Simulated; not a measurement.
## Electronic structure of BFH2O···SiH4 in real space

The calculation's input:

```
crystal:
  periodic: [false, false, false]
  atoms:
    - { symbol: B, position_ang: [0.0, 0.0, 0.0] }
    - { symbol: F, position_ang: [0.0, 0.0, 1.67] }
    - { symbol: O, position_ang: [1.2211, 0.0, -0.705] }
    - { symbol: H, position_ang: [1.5209, -0.9519, -0.8599] }
    - { symbol: H, position_ang: [-1.0305, 0.0, -0.595] }
    - { symbol: Si, position_ang: [0.1008, 2.1328, 0.7095] }
    - { symbol: H, position_ang: [0.6771, 2.1737, 2.0503] }
    - { symbol: H, position_ang: [0.9351, 2.9107, -0.2019] }
    - { symbol: H, position_ang: [-1.2441, 2.7001, 0.741] }
    - { symbol: H, position_ang: [0.0504, 1.0656, 1.6785] }
basis:
  gaussian: { orbitals: def2-SVP }
hamiltonian:
  xc: blyp
relax:
  f_tol: 0.15
  max_steps: 25
  restrain:
    - { distance: [0, 5], at: 3.15, k: 30.0 }
    - { distance: [9, 1], at: 2.12, k: 30.0 }
    - { distance: [0, 1], at: 1.32, k: 30.0 }
    - { distance: [9, 5], at: 1.46, k: 30.0 }
output:
  orbitals: {}
```

Command:

```sh
dft run input.yaml --threads 2 --pin off --max-ram 3072MiB --backend cpu --events-out ev --progress --plain --runs-dir out
```

The fields are those of the run's last geometry, not of the input's.

Not at a stationary point (largest force 0.7 eV/Å).

These are results of an electronic-structure code, RKS BLYP/def2-SVP, not measurements.

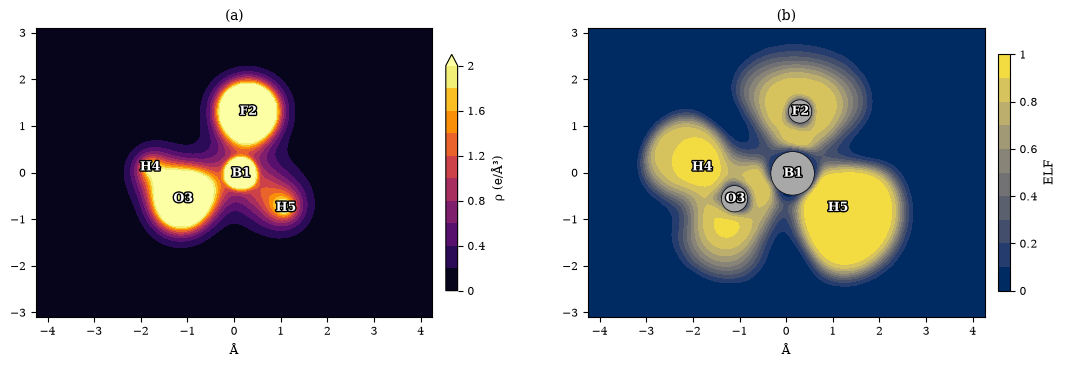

Figure 1. (a) total electron density; (b) electron localisation function on the plane of atoms O3, B1 and H5. Grey discs cover the atomic cores in the ELF map.

Read the bonding off the picture.

Atoms in the plane: B, F, O and H.
B–F (1.34 Å): the density is about 2.1 e/Å³ at the midpoint; the ELF peaks at about 0.85 between the atoms, as expected for a polar covalent bond.
B–O (1.36 Å): ρ is about 2.1 e/Å³ halfway; the ELF peaks at about 0.90 between the atoms, as expected for a short, strongly polar bond.
O–H (0.98 Å): ρ at the midpoint is about 3.5 e/Å³; the ELF climbs to about 1 towards the hydrogen, as it does in any bond to H; an ordinary covalent bond to hydrogen.
B–H (1.21 Å): ρ is about 1.2 e/Å³ halfway; the ELF climbs to about 1 towards the hydrogen; an ordinary covalent bond to hydrogen.
The ELF also peaks beside O3 and F2, away from the bonds: lone-pair regions.

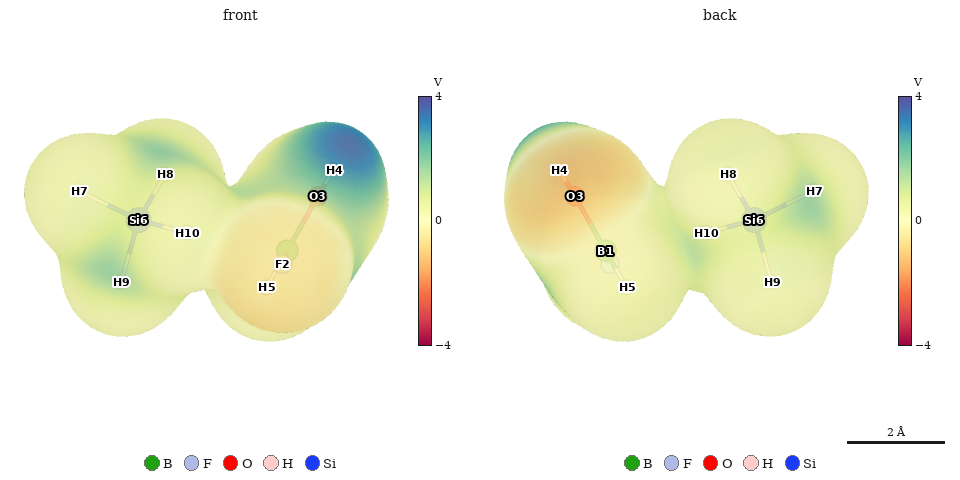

Figure 2. The electrostatic potential painted on the density surface at 0.004 e/bohr³, seen from the front and from behind; red is negative and blue positive.

Which sites attract a positive test charge, and which a negative one?

A positive charge is drawn to the negative regions and a negative charge to the positive ones. The most negative region (about −1.2 V) lies over O3, the most positive (about +3.4 V) over H4. O3 is a likely acceptor of a hydrogen bond.

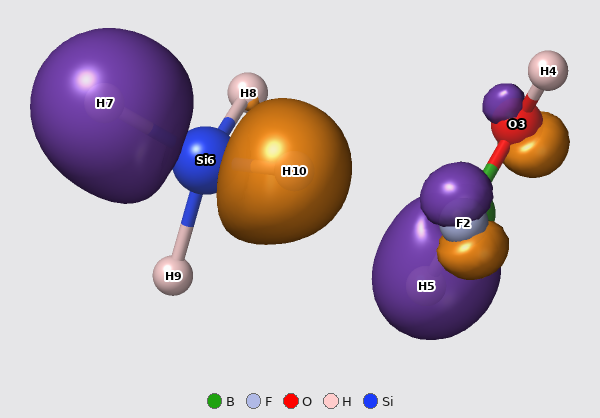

Figure 3. The HOMO at ±0.15 Å⁻³ᐟ² (orange and purple are the two phases), seen across its widest extent.

Describe this orbital and give its energy.

Its weight (Hirshfeld) is mainly on Si6 (about 30 %), H7 (about 25 %), H10 (about 15 %), H5 (about 10 %) and B1 (about 10 %). Its energy is −8.01 eV.

Run time: the BLYP/def2-SVP relaxation behind this (10 atoms in its input) took 11 s of wall time on 2 threads of Intel Xeon 6975P-C (Granite Rapids), with a peak memory of 0.16 GiB. The host was shared, so the time is rough. The program was a development build.
